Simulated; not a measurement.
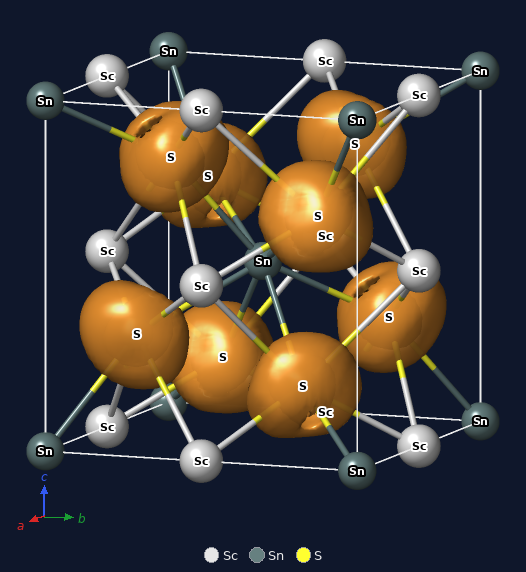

The picture shows: Sc2SnS4. Isosurface of the electron localisation function at 0.8 (orange), seen slightly off an axis. Only the valence region is drawn (cores and ρ < 0.01 e/Å³ removed). Sticks mark near contacts.

Space group I-42m; a cell that goes back to a database of computed crystals (as listed there, or changed since), not necessarily the ambient phase; started from the Li2WS4-121 prototype, which need not be the ambient phase.

These are results of DFT, PBEsol, plane waves, PAW, not measurements.

**Describe the localisation domains.**

At this value the surface marks out eight regions wrapped around S (the valence shell of each), counted in one cell of 14 atoms. Regions shared between cells count once. Profiles from the grid: Sc–S (2.57 Å): the ELF peaks at about 0.90 in the valence shell of S, 0.9 Å from its nucleus, and is about 0.45 at the midpoint. Sn–S (2.82 Å): the ELF peaks at about 0.85 in the valence shell of S, 0.8 Å from its nucleus, and drops to about 0.25 between the two atoms.

The PBEsol relaxation behind this (7 atoms in its input) took 95 s on 4 threads of Arm Neoverse V1, with a peak memory of 0.59 GiB. Launch command: `dft run input.yaml --threads 4 --pin off --max-ram 4608MiB --backend cpu --events-out ev --progress --plain --runs-dir out`. The host was shared with other jobs. The program was a development build.
